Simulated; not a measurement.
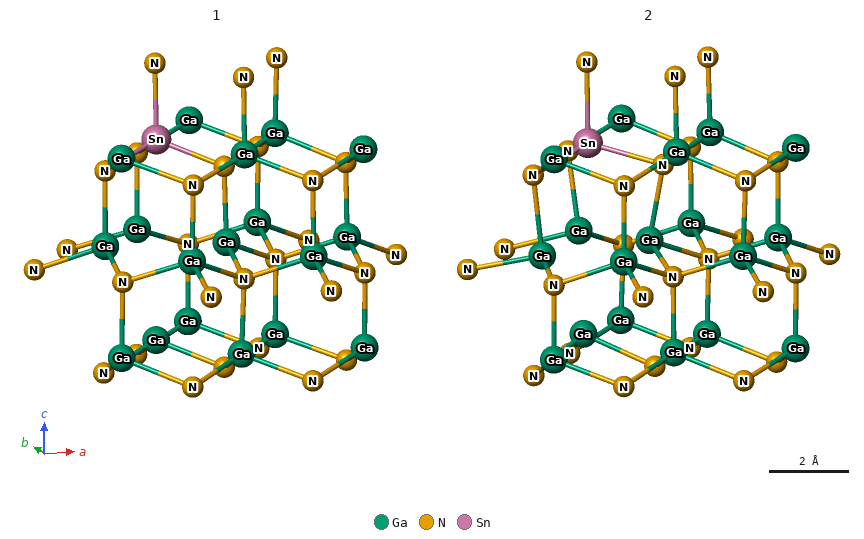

Two geometries of a defect cell of composition Ga47N47Sn (cell charge −1), drawn at one scale. One is the start of a relaxation, the other its converged end. The picture is a ball-and-stick view of the atoms within 5.0 Å of the atom that moves most (axes of the cell of the calculation (origin shifted)), seen slightly off an axis.

All numbers below come from DFT, PBEsol, PAW, plane waves. Settings: plane-wave cutoff 420 eV; k-point mesh 1 × 1 × 1; mesh shifted by (0.25, 0.25, 0.25); collinear spin; atoms relaxed in a fixed cell; force threshold 0.03 eV/Å; at most 80 steps.

### Which geometry has the lower energy?

Structure 2 is the relaxed one. After 6 geometry steps the energy has fallen by 2.618 eV per cell of the calculation. Largest force component: 3.4 eV/Å at the start, 0.02 eV/Å at the end. The largest moves, 0.28 Å, are those of Ga atoms. Largest moves by element: Ga 0.28 Å, N 0.20 Å, Sn 0.10 Å. The cell doesn't change. Among the contacts that change: Ga–N 1.947 → 2.112 Å, N–Sn 1.888 → 2.048 Å, N–Sn 1.966 → 2.095 Å, N–Sn 1.926 → 2.055 Å. Among the angles between lasting bonds that change: Ga–N–Sn 111.0° → 92.0°, N–Ga–N 110.0° → 97.1°, N–Ga–N 108.0° → 96.7°.

Limits of the set-up: the cell is charged, on a uniform background, and energies carry no finite-size correction.

The PBEsol relaxation behind this (95 atoms in its input) took 20 s (wall time) on one NVIDIA H100 GPU, with 4 threads of AMD EPYC 7R13. Command: `dft run in.yaml --threads 4 --pin off --max-ram 38950MiB --runs-dir r --events-out ev --progress --plain --backend cuda --devices 0, --max-vram 37GiB`. The host was shared with other jobs. The program was a development build.
